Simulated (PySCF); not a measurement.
# N, N⁺: excitation energies in aug-cc-pVTZ, part 2 of 4

Aim: the excitation energy of nitrogen from differences of total energies, at each level of theory, and how far each lands from the tabulated value where there is one.

PySCF 2.14.0; aug-cc-pVTZ, the non-relativistic Hamiltonian (point nucleus). The scripts are equivalent inputs of a driver's runs. The steps go on from the part before.

## (4) N [He] 2s1 2p4, s spin flipped: the ladder of methods

UHF:

input.py reads:

```python
from pyscf import gto, scf, dft, mp, cc
import basis_set_exchange as bse
mol = gto.M(atom="N 0 0 0", charge=0, spin=1, symmetry="D2h",
            basis=gto.basis.parse(bse.get_basis("aug-cc-pVTZ", elements=["N"], fmt="nwchem")))
mf = scf.UHF(mol)
mf.irrep_nelec = {'Ag': (1, 2), 'B1u': (1, 0), 'B2u': (1, 1), 'B3u': (1, 0)}
mf.kernel()
```

Standard output:

```text
damping factor = 0
level_shift factor = 0
DIIS = <class 'pyscf.scf.diis.CDIIS'>
diis_start_cycle = 1
diis_space = 10
diis_damp = 0
SCF conv_tol = 1e-09
SCF conv_tol_grad = None
number electrons alpha = 4  beta = 3
cycle= 1 E= -53.7175347069232  delta_E= -0.00341  |g|= 0.0215  |ddm|= 0.0355
cycle= 2 E= -53.7177511815144  delta_E= -0.000216  |g|= 0.00564  |ddm|= 0.0101
cycle= 3 E= -53.7177703749944  delta_E= -1.92e-05  |g|= 0.000508  |ddm|= 0.00446
cycle= 4 E= -53.7177708294446  delta_E= -4.54e-07  |g|= 0.000248  |ddm|= 0.00133
cycle= 5 E= -53.717770964182  delta_E= -1.35e-07  |g|= 7.88e-05  |ddm|= 0.00118
cycle= 6 E= -53.7177709729859  delta_E= -8.8e-09  |g|= 1.37e-05  |ddm|= 0.000393
cycle= 7 E= -53.7177709732241  delta_E= -2.38e-10  |g|= 4.48e-06  |ddm|= 4.77e-05
converged SCF energy = -53.7177709732241  <S^2> = 1.7549595  2S+1 = 2.8319319
```

It used 0.23 s of CPU time after the integrals (shared host).

Orbital energies by shell (radii are means over both spins):

```
shell  electrons  mean orbital energy (eV)  spread (eV)  rms radius (bohr)
 1s β          1                   -428.11            0              0.265
 1s α          1                   -427.52            0              0.265
 2s β          1                   -25.639            0               1.46
 2p β          1                   -13.874            0               1.68
 2p α          3                   -12.832        2.406               1.68
```

⟨S²⟩ = 1.755, ⟨L²⟩ = 2.02.

Spin-orbit constants on these orbitals (cm⁻¹; bare nucleus, screened nucleus, mean field): 2p 122.0, 87.12, 72.53.

With the s spin flipped the determinant is a mixture of two multiplicities, not a spectroscopic state.

LDA:

input.py differs from the last one in:

```diff
@@ -4,3 +4,3 @@
             basis=gto.basis.parse(bse.get_basis("aug-cc-pVTZ", elements=["N"], fmt="nwchem")))
-mf = scf.UHF(mol)
+mf = dft.UKS(mol, xc="LDA,VWN")
 mf.irrep_nelec = {'Ag': (1, 2), 'B1u': (1, 0), 'B2u': (1, 1), 'B3u': (1, 0)}
```

Standard output:

```text
damping factor = 0
level_shift factor = 0
DIIS = <class 'pyscf.scf.diis.CDIIS'>
diis_start_cycle = 1
diis_space = 10
diis_damp = 0
SCF conv_tol = 1e-09
SCF conv_tol_grad = None
number electrons alpha = 4  beta = 3
XC functionals = LDA,VWN
    P. A. M. Dirac.,  Math. Proc. Cambridge Philos. Soc. 26, 376 (1930)
    F. Bloch.,  Z. Phys. 57, 545 (1929)
    S. H. Vosko, L. Wilk, and M. Nusair.,  Can. J. Phys. 58, 1200 (1980)
cycle= 1 E= -53.6241092096609  delta_E= -0.00717  |g|= 0.0312  |ddm|= 0.309
cycle= 2 E= -53.6239982597437  delta_E= 0.000111  |g|= 0.0342  |ddm|= 0.123
cycle= 3 E= -53.6245511268718  delta_E= -0.000553  |g|= 0.00175  |ddm|= 0.0658
cycle= 4 E= -53.6245527863382  delta_E= -1.66e-06  |g|= 0.000156  |ddm|= 0.00364
cycle= 5 E= -53.624552809835  delta_E= -2.35e-08  |g|= 2.99e-06  |ddm|= 0.000644
cycle= 6 E= -53.6245528098395  delta_E= -4.44e-12  |g|= 2.44e-07  |ddm|= 4.77e-06
converged SCF energy = -53.6245528098395  <S^2> = 1.750206  2S+1 = 2.8285728
```

CPU time 0.15 s on a shared host, the integrals not counted.

PBE:

input.py differs from the last one in:

```diff
@@ -4,3 +4,3 @@
             basis=gto.basis.parse(bse.get_basis("aug-cc-pVTZ", elements=["N"], fmt="nwchem")))
-mf = dft.UKS(mol, xc="LDA,VWN")
+mf = dft.UKS(mol, xc="PBE")
 mf.irrep_nelec = {'Ag': (1, 2), 'B1u': (1, 0), 'B2u': (1, 1), 'B3u': (1, 0)}
```

Standard output:

```text
damping factor = 0
level_shift factor = 0
DIIS = <class 'pyscf.scf.diis.CDIIS'>
diis_start_cycle = 1
diis_space = 10
diis_damp = 0
SCF conv_tol = 1e-09
SCF conv_tol_grad = None
number electrons alpha = 4  beta = 3
XC functionals = PBE
    J. P. Perdew, K. Burke, and M. Ernzerhof.,  Phys. Rev. Lett. 77, 3865 (1996)
    J. P. Perdew, K. Burke, and M. Ernzerhof.,  Phys. Rev. Lett. 78, 1396 (1997)
    J. P. Perdew, K. Burke, and M. Ernzerhof.,  Phys. Rev. Lett. 77, 3865 (1996)
    J. P. Perdew, K. Burke, and M. Ernzerhof.,  Phys. Rev. Lett. 78, 1396 (1997)
cycle= 1 E= -54.0168290832292  delta_E= -0.00385  |g|= 0.0369  |ddm|= 0.251
cycle= 2 E= -54.0166521442983  delta_E= 0.000177  |g|= 0.0406  |ddm|= 0.143
cycle= 3 E= -54.0174534632872  delta_E= -0.000801  |g|= 0.00138  |ddm|= 0.0764
cycle= 4 E= -54.0174546411146  delta_E= -1.18e-06  |g|= 0.00013  |ddm|= 0.00345
cycle= 5 E= -54.0174546544344  delta_E= -1.33e-08  |g|= 1.89e-05  |ddm|= 0.000423
cycle= 6 E= -54.0174546546366  delta_E= -2.02e-10  |g|= 8.98e-07  |ddm|= 3.95e-05
converged SCF energy = -54.0174546546366  <S^2> = 1.7504362  2S+1 = 2.8287355
```

CPU time 0.29 s on a shared host, the integrals not counted.

PBE0:

input.py differs from the last one in:

```diff
@@ -4,3 +4,3 @@
             basis=gto.basis.parse(bse.get_basis("aug-cc-pVTZ", elements=["N"], fmt="nwchem")))
-mf = dft.UKS(mol, xc="PBE")
+mf = dft.UKS(mol, xc="PBE0")
 mf.irrep_nelec = {'Ag': (1, 2), 'B1u': (1, 0), 'B2u': (1, 1), 'B3u': (1, 0)}
```

Standard output:

```text
damping factor = 0
level_shift factor = 0
DIIS = <class 'pyscf.scf.diis.CDIIS'>
diis_start_cycle = 1
diis_space = 10
diis_damp = 0
SCF conv_tol = 1e-09
SCF conv_tol_grad = None
number electrons alpha = 4  beta = 3
XC functionals = PBE0
    C. Adamo and V. Barone.,  J. Chem. Phys. 110, 6158 (1999)
    M. Ernzerhof and G. E. Scuseria.,  J. Chem. Phys. 110, 5029 (1999)
cycle= 1 E= -53.9887545530824  delta_E= -0.00294  |g|= 0.0255  |ddm|= 0.166
cycle= 2 E= -53.9889012079093  delta_E= -0.000147  |g|= 0.0193  |ddm|= 0.0813
cycle= 3 E= -53.9890717525399  delta_E= -0.000171  |g|= 0.0014  |ddm|= 0.037
cycle= 4 E= -53.9890737624721  delta_E= -2.01e-06  |g|= 0.000213  |ddm|= 0.00484
cycle= 5 E= -53.9890738221619  delta_E= -5.97e-08  |g|= 1.29e-05  |ddm|= 0.000982
cycle= 6 E= -53.9890738223918  delta_E= -2.3e-10  |g|= 1.38e-06  |ddm|= 4.89e-05
converged SCF energy = -53.9890738223918  <S^2> = 1.7508939  2S+1 = 2.8290591
```

CPU time 0.31 s on a shared host, the integrals not counted.

r2SCAN:

input.py differs from the last one in:

```diff
@@ -4,3 +4,3 @@
             basis=gto.basis.parse(bse.get_basis("aug-cc-pVTZ", elements=["N"], fmt="nwchem")))
-mf = dft.UKS(mol, xc="PBE0")
+mf = dft.UKS(mol, xc="R2SCAN")
 mf.irrep_nelec = {'Ag': (1, 2), 'B1u': (1, 0), 'B2u': (1, 1), 'B3u': (1, 0)}
```

Standard output:

```text
damping factor = 0
level_shift factor = 0
DIIS = <class 'pyscf.scf.diis.CDIIS'>
diis_start_cycle = 1
diis_space = 10
diis_damp = 0
SCF conv_tol = 1e-09
SCF conv_tol_grad = None
number electrons alpha = 4  beta = 3
XC functionals = R2SCAN
    J. W. Furness, A. D. Kaplan, J. Ning, J. P. Perdew, and J. Sun.,  J. Phys. Chem. Lett. 11, 8208-8215 (2020)
    J. W. Furness, A. D. Kaplan, J. Ning, J. P. Perdew, and J. Sun.,  J. Phys. Chem. Lett. 11, 9248-9248 (2020)
    J. W. Furness, A. D. Kaplan, J. Ning, J. P. Perdew, and J. Sun.,  J. Phys. Chem. Lett. 11, 8208-8215 (2020)
    J. W. Furness, A. D. Kaplan, J. Ning, J. P. Perdew, and J. Sun.,  J. Phys. Chem. Lett. 11, 9248-9248 (2020)
cycle= 1 E= -54.0077834966851  delta_E= -0.00344  |g|= 0.0287  |ddm|= 0.175
cycle= 2 E= -54.0078909642473  delta_E= -0.000107  |g|= 0.0252  |ddm|= 0.0992
cycle= 3 E= -54.0081818257045  delta_E= -0.000291  |g|= 0.0015  |ddm|= 0.0486
cycle= 4 E= -54.0081840882477  delta_E= -2.26e-06  |g|= 0.000225  |ddm|= 0.005
cycle= 5 E= -54.0081841639763  delta_E= -7.57e-08  |g|= 2.07e-05  |ddm|= 0.00105
cycle= 6 E= -54.0081841645902  delta_E= -6.14e-10  |g|= 3.04e-06  |ddm|= 8.22e-05
converged SCF energy = -54.0081841645902  <S^2> = 1.7509782  2S+1 = 2.8291188
```

CPU time 0.57 s on a shared host, the integrals not counted.

BP86:

input.py differs from the last one in:

```diff
@@ -4,3 +4,3 @@
             basis=gto.basis.parse(bse.get_basis("aug-cc-pVTZ", elements=["N"], fmt="nwchem")))
-mf = dft.UKS(mol, xc="R2SCAN")
+mf = dft.UKS(mol, xc="B88,P86")
 mf.irrep_nelec = {'Ag': (1, 2), 'B1u': (1, 0), 'B2u': (1, 1), 'B3u': (1, 0)}
```

Standard output:

```text
damping factor = 0
level_shift factor = 0
DIIS = <class 'pyscf.scf.diis.CDIIS'>
diis_start_cycle = 1
diis_space = 10
diis_damp = 0
SCF conv_tol = 1e-09
SCF conv_tol_grad = None
number electrons alpha = 4  beta = 3
XC functionals = B88,P86
    A. D. Becke.,  Phys. Rev. A 38, 3098 (1988)
    J. P. Perdew.,  Phys. Rev. B 33, 8822 (1986)
cycle= 1 E= -54.0806659719042  delta_E= -0.00364  |g|= 0.0384  |ddm|= 0.259
cycle= 2 E= -54.080511896089  delta_E= 0.000154  |g|= 0.0416  |ddm|= 0.148
cycle= 3 E= -54.0813283532887  delta_E= -0.000816  |g|= 0.00135  |ddm|= 0.0786
cycle= 4 E= -54.081329498243  delta_E= -1.14e-06  |g|= 0.000147  |ddm|= 0.00354
cycle= 5 E= -54.0813295141965  delta_E= -1.6e-08  |g|= 1.77e-05  |ddm|= 0.000434
cycle= 6 E= -54.0813295143706  delta_E= -1.74e-10  |g|= 5.13e-07  |ddm|= 3.82e-05
converged SCF energy = -54.0813295143706  <S^2> = 1.750394  2S+1 = 2.8287057
```

It used 0.3 s of CPU time after the integrals (shared host).

PW91:

input.py differs from the last one in:

```diff
@@ -4,3 +4,3 @@
             basis=gto.basis.parse(bse.get_basis("aug-cc-pVTZ", elements=["N"], fmt="nwchem")))
-mf = dft.UKS(mol, xc="B88,P86")
+mf = dft.UKS(mol, xc="PW91,PW91")
 mf.irrep_nelec = {'Ag': (1, 2), 'B1u': (1, 0), 'B2u': (1, 1), 'B3u': (1, 0)}
```

Standard output:

```text
damping factor = 0
level_shift factor = 0
DIIS = <class 'pyscf.scf.diis.CDIIS'>
diis_start_cycle = 1
diis_space = 10
diis_damp = 0
SCF conv_tol = 1e-09
SCF conv_tol_grad = None
number electrons alpha = 4  beta = 3
XC functionals = PW91,PW91
    J. P. Perdew. In P. Ziesche and H. Eschrig, editors, Proceedings of the 75. WE-Heraeus-Seminar and 21st Annual International Symposium on Electronic Structure of Solids, 11. Berlin, 1991. Akademie Verlag.
    J. P. Perdew, J. A. Chevary, S. H. Vosko, K. A. Jackson, M. R. Pederson, D. J. Singh, and C. Fiolhais.,  Phys. Rev. B 46, 6671 (1992)
    J. P. Perdew, J. A. Chevary, S. H. Vosko, K. A. Jackson, M. R. Pederson, D. J. Singh, and C. Fiolhais.,  Phys. Rev. B 48, 4978 (1993)
    J. P. Perdew. In P. Ziesche and H. Eschrig, editors, Proceedings of the 75. WE-Heraeus-Seminar and 21st Annual International Symposium on Electronic Structure of Solids, 11. Berlin, 1991. Akademie Verlag.
    J. P. Perdew, J. A. Chevary, S. H. Vosko, K. A. Jackson, M. R. Pederson, D. J. Singh, and C. Fiolhais.,  Phys. Rev. B 46, 6671 (1992)
    J. P. Perdew, J. A. Chevary, S. H. Vosko, K. A. Jackson, M. R. Pederson, D. J. Singh, and C. Fiolhais.,  Phys. Rev. B 48, 4978 (1993)
cycle= 1 E= -54.0598693475249  delta_E= -0.00399  |g|= 0.0444  |ddm|= 0.283
cycle= 2 E= -54.0595904434389  delta_E= 0.000279  |g|= 0.0493  |ddm|= 0.174
cycle= 3 E= -54.0607617565115  delta_E= -0.00117  |g|= 0.00159  |ddm|= 0.0928
cycle= 4 E= -54.0607632921714  delta_E= -1.54e-06  |g|= 0.000172  |ddm|= 0.0039
cycle= 5 E= -54.0607633137682  delta_E= -2.16e-08  |g|= 2.24e-05  |ddm|= 0.000501
cycle= 6 E= -54.0607633140517  delta_E= -2.83e-10  |g|= 6.73e-07  |ddm|= 4.76e-05
converged SCF energy = -54.0607633140517  <S^2> = 1.7504178  2S+1 = 2.8287225
```

It used 0.32 s of CPU time after the integrals (shared host).

MN15:

input.py differs from the last one in:

```diff
@@ -4,3 +4,3 @@
             basis=gto.basis.parse(bse.get_basis("aug-cc-pVTZ", elements=["N"], fmt="nwchem")))
-mf = dft.UKS(mol, xc="PW91,PW91")
+mf = dft.UKS(mol, xc="MN15")
 mf.irrep_nelec = {'Ag': (1, 2), 'B1u': (1, 0), 'B2u': (1, 1), 'B3u': (1, 0)}
```

Standard output:

```text
damping factor = 0
level_shift factor = 0
DIIS = <class 'pyscf.scf.diis.CDIIS'>
diis_start_cycle = 1
diis_space = 10
diis_damp = 0
SCF conv_tol = 1e-09
SCF conv_tol_grad = None
number electrons alpha = 4  beta = 3
XC functionals = MN15
    H. S. Yu, X. He, S. L. Li, and D. G. Truhlar.,  Chem. Sci. 7, 5032-5051 (2016)
    H. S. Yu, X. He, S. L. Li, and D. G. Truhlar.,  Chem. Sci. 7, 5032-5051 (2016)
cycle= 1 E= -54.0190759425397  delta_E= -0.00785  |g|= 0.0406  |ddm|= 0.349
cycle= 2 E= -54.0195246956003  delta_E= -0.000449  |g|= 0.0288  |ddm|= 0.132
cycle= 3 E= -54.0198630633962  delta_E= -0.000338  |g|= 0.00207  |ddm|= 0.0551
cycle= 4 E= -54.0198694228  delta_E= -6.36e-06  |g|= 0.000404  |ddm|= 0.00791
cycle= 5 E= -54.0198697509365  delta_E= -3.28e-07  |g|= 5.18e-05  |ddm|= 0.00201
cycle= 6 E= -54.0198697566966  delta_E= -5.76e-09  |g|= 2.4e-06  |ddm|= 0.000255
cycle= 7 E= -54.0198697567081  delta_E= -1.16e-11  |g|= 1.71e-07  |ddm|= 1.14e-05
converged SCF energy = -54.0198697567081  <S^2> = 1.7502723  2S+1 = 2.8286197
```

CPU time 0.66 s on a shared host, the integrals not counted.

B3LYP:

input.py differs from the last one in:

```diff
@@ -4,3 +4,3 @@
             basis=gto.basis.parse(bse.get_basis("aug-cc-pVTZ", elements=["N"], fmt="nwchem")))
-mf = dft.UKS(mol, xc="MN15")
+mf = dft.UKS(mol, xc="B3LYP")
 mf.irrep_nelec = {'Ag': (1, 2), 'B1u': (1, 0), 'B2u': (1, 1), 'B3u': (1, 0)}
```

Standard output:

```text
damping factor = 0
level_shift factor = 0
DIIS = <class 'pyscf.scf.diis.CDIIS'>
diis_start_cycle = 1
diis_space = 10
diis_damp = 0
SCF conv_tol = 1e-09
SCF conv_tol_grad = None
number electrons alpha = 4  beta = 3
XC functionals = B3LYP
    P. J. Stephens, F. J. Devlin, C. F. Chabalowski, and M. J. Frisch.,  J. Phys. Chem. 98, 11623 (1994)
cycle= 1 E= -54.0678628018232  delta_E= -0.00388  |g|= 0.037  |ddm|= 0.266
cycle= 2 E= -54.0679976033279  delta_E= -0.000135  |g|= 0.0325  |ddm|= 0.127
cycle= 3 E= -54.0684812534638  delta_E= -0.000484  |g|= 0.0014  |ddm|= 0.0615
cycle= 4 E= -54.0684830770314  delta_E= -1.82e-06  |g|= 0.00016  |ddm|= 0.00494
cycle= 5 E= -54.0684831074827  delta_E= -3.05e-08  |g|= 2.41e-05  |ddm|= 0.000707
cycle= 6 E= -54.0684831078509  delta_E= -3.68e-10  |g|= 1.27e-06  |ddm|= 5.53e-05
converged SCF energy = -54.0684831078509  <S^2> = 1.7505396  2S+1 = 2.8288087
```

It used 0.33 s of CPU time after the integrals (shared host).

## (5) N [He] 2s1 2p4, s spin flipped, continued

MP2 (valence):

input.py: that of step 4 with these lines changed.

```diff
@@ -4,4 +4,5 @@
             basis=gto.basis.parse(bse.get_basis("aug-cc-pVTZ", elements=["N"], fmt="nwchem")))
-mf = dft.UKS(mol, xc="B3LYP")
+mf = scf.UHF(mol)
 mf.irrep_nelec = {'Ag': (1, 2), 'B1u': (1, 0), 'B2u': (1, 1), 'B3u': (1, 0)}
 mf.kernel()
+mp.UMP2(mf, frozen=1).kernel()
```

The driver printed no log here.

It used 0.01 s of CPU time after the integrals (shared host).

With 5 electrons correlated, the MP2 correlation energy is -0.17021 hartree (-0.02929 same spin, -0.14092 opposite spin); the SCS form gives -0.17886. Largest pairs of shells: 2s-2p -0.0871, 2p-2p -0.0831, 2s-2s 0.0000.

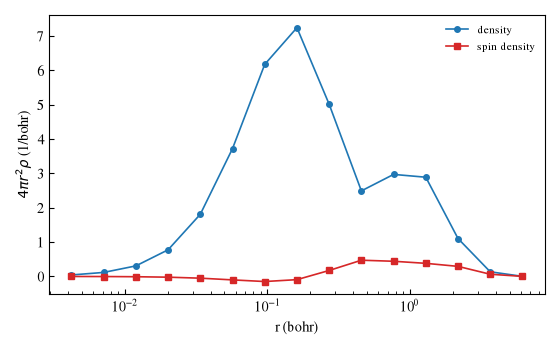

Radial density 4πr²ρ of N at UHF, at 15 stored radii joined by straight lines.

(Part 2 of 4 ends here.)
